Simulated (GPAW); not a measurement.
Consider wurtzite (ZnO)1-x(CdO)x, x = 0.125.

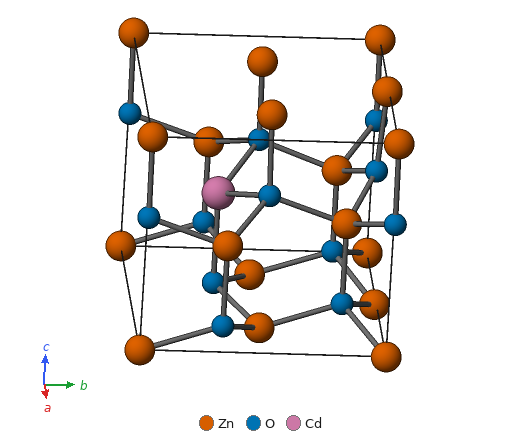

The structure (zinc orange, oxygen blue, cadmium pink). Some periodic images of atoms are drawn too.

```cif
data_structure
_symmetry_space_group_name_H-M 'P 1'
_symmetry_Int_Tables_number 1
_cell_length_a 6.6025
_cell_length_b 5.7179
_cell_length_c 5.2886
_cell_angle_alpha 90.000
_cell_angle_beta 90.000
_cell_angle_gamma 90.000
_cell_volume 199.66
loop_
_atom_site_label
_atom_site_type_symbol
_atom_site_fract_x
_atom_site_fract_y
_atom_site_fract_z
_atom_site_occupancy
Zn1 Zn 0.99923 0.00134 0.99843 1
O2 O 0.99943 0.33165 0.12217 1
Zn3 Zn 0.00006 0.33207 0.49816 1
O4 O 0.99916 0.00548 0.62067 1
Zn5 Zn 0.24281 0.50506 0.99942 1
O6 O 0.24721 0.83527 0.12235 1
Zn7 Zn 0.24260 0.83378 0.49914 1
O8 O 0.22947 0.51265 0.62740 1
Zn9 Zn 0.49933 0.99188 0.00007 1
O10 O 0.49908 0.33369 0.08119 1
Cd11 Cd 0.50031 0.33246 0.50275 1
O12 O 0.49911 0.96771 0.62620 1
Zn13 Zn 0.75537 0.50432 0.99995 1
O14 O 0.75111 0.83501 0.12230 1
Zn15 Zn 0.75549 0.83365 0.49910 1
O16 O 0.77079 0.51294 0.62794 1
```

Absorber: atom 2, with 1 Zn at 1.99 Å and 3 Zn at 2.00 Å (tetrahedral). Method: GPAW, LDA, excited-electron core hole (neutral cell), 16-atom cell with 5.3 Å between holes, 4×4×4 k points, dipole transitions, Gaussian full width 0.9 eV up to 4 eV, rising linearly to 3.5 eV at 25 eV.

**Question.** What does the O K edge look like?

Main maxima up to 24 eV above the zero (height): 6.8 eV (3.25), 9.8 eV (0.97) and 12.3 eV (0.97). A K edge sees empty p states on the absorber. The total-energy difference is 534.63 eV. One term is added: -8.83 eV, since the hole is spin-paired here and a spin-polarised one costs that much less in the free atom (computed apart). The photon energy is then 525.80 eV. The functional leaves an error in such absolute values: in the free atom LDA prices this hole 4.1 eV below PBE (computed apart), and PBE is itself good to a few eV.

The O K spectrum (energy from the bottom of the conduction band, which holds the excited electron; intensity scaled to a mean of 1 over the first 20 eV):

| E (eV) | isotropic | ε ∥ x | ε ∥ y | ε ∥ z |
| --- | --- | --- | --- | --- |
| -2.0 | 0.00 | 0.00 | 0.00 | 0.00 |
| -0.5 | 0.00 | 0.00 | 0.00 | 0.00 |
| 1.0 | 0.07 | 0.08 | 0.08 | 0.06 |
| 2.5 | 0.43 | 0.56 | 0.41 | 0.32 |
| 4.0 | 1.38 | 1.29 | 1.63 | 1.23 |
| 5.5 | 2.12 | 2.06 | 2.13 | 2.17 |
| 7.0 | 3.18 | 3.53 | 3.26 | 2.74 |
| 8.5 | 1.04 | 0.75 | 1.07 | 1.32 |
| 10.0 | 0.96 | 0.71 | 0.70 | 1.47 |
| 11.5 | 0.91 | 1.15 | 0.92 | 0.66 |
| 13.0 | 0.89 | 1.04 | 1.14 | 0.50 |
| 14.5 | 0.53 | 0.52 | 0.50 | 0.58 |
| 16.0 | 0.42 | 0.34 | 0.29 | 0.62 |
| 17.5 | 0.45 | 0.37 | 0.37 | 0.60 |
| 19.0 | 0.64 | 0.59 | 0.60 | 0.74 |
| 20.5 | 0.86 | 0.86 | 0.80 | 0.92 |
| 22.0 | 0.98 | 1.08 | 1.03 | 0.83 |
| 23.5 | 1.12 | 1.33 | 1.34 | 0.71 |
| 25.0 | 1.30 | 1.43 | 1.49 | 0.99 |
| 26.5 | 1.29 | 1.17 | 1.26 | 1.45 |
| 28.0 | 1.05 | 0.86 | 0.93 | 1.35 |
| 29.5 | 0.79 | 0.73 | 0.73 | 0.91 |

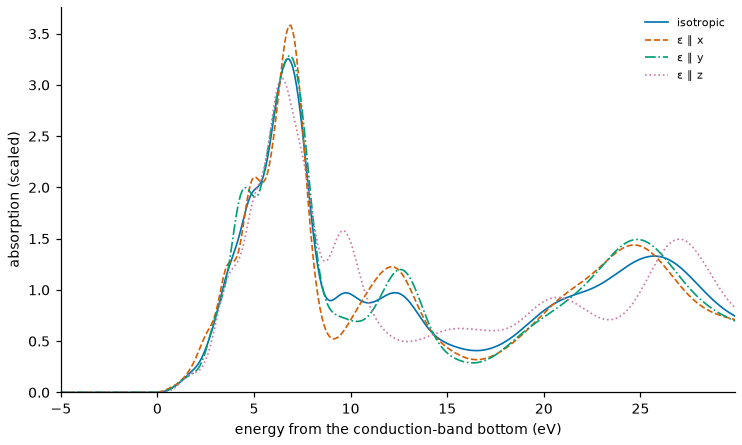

The O K edge.

The holes are only 5.3 Å apart, so the shape is probably not converged with cell size; no larger cell was run here. The mesh is coarse (0.30 Å⁻¹ between points), so small maxima may be mesh ripples.

Wall times of the underlying runs (GPAW, LDA, Zn7CdO8, 16 atoms, cutoff 500 eV), all on 4 MPI ranks of Arm Neoverse V2, shared host:

| run | k-mesh | spectrum's k-mesh | empty bands | core hole | wall time |
| --- | --- | --- | --- | --- | --- |
| SCF | 3×4×4 | – | – | – | 76 s |
| core-level spectrum | 3×3×3 | 4×4×4 | 104 | XCH | 3.5 min |

[Banner, clock and machine lines of the logs are left out without a mark of their own.]

[Logs are printed without paths, hosts, clocks, repeated set-up lines and the standing remarks that a program may print on its own settings, such as how far it seeks lower states.]

[Hosts, paths, dates, database ids (printed as entryN), source tags and the programs' standing remarks are cut or masked in the printed files.]

[Lists of maxima count a maximum above −3 eV only where it reaches 4 % of the highest in the window and stands out from its surroundings by 2 % of it (1.5 % where it reaches 55 %); shoulders and weaker maxima are passed over, and of the rest the first, up to two pre-edge ones and the few strongest are named.]
